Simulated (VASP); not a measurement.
# Density of states across a BP(110) slab

A slab of BP with (110) faces, 18 atoms in 9 layers, relaxed. Computed with PBEsol in VASP (a plane-wave cutoff of 360 eV and 8 × 5 × 1 k-points). The map gives the density of states of the atoms at each height, an atom.

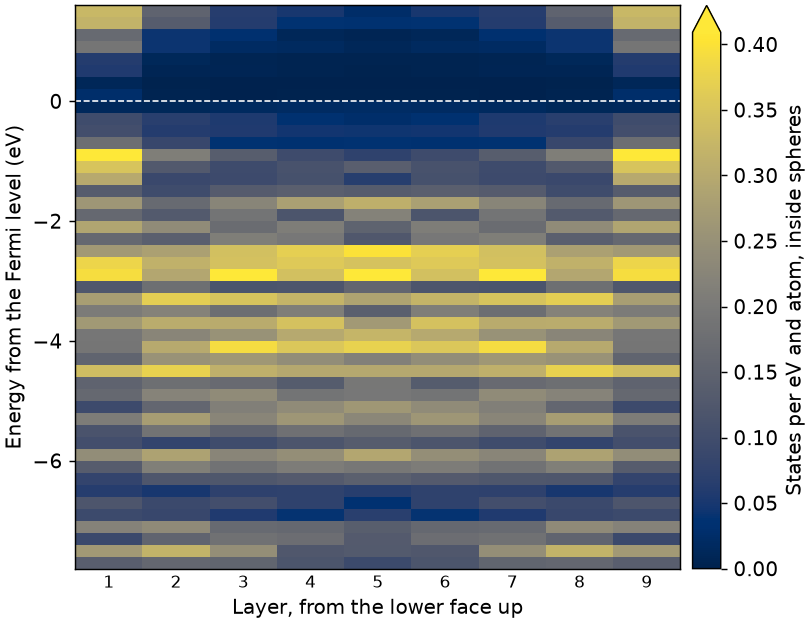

The slab's gap is 0.26 eV, that of the bulk crystal 1.11 eV in the same calculation: the faces bring states into the gap. PBEsol gaps are as a rule too small.

Run time: 2.8 min on 4 MPI ranks of AMD EPYC 7R43 (Zen 3), shared host (VASP, SCF and bands, PBEsol, BP, 18 atoms, k-mesh 8×5×1, cutoff 360 eV).
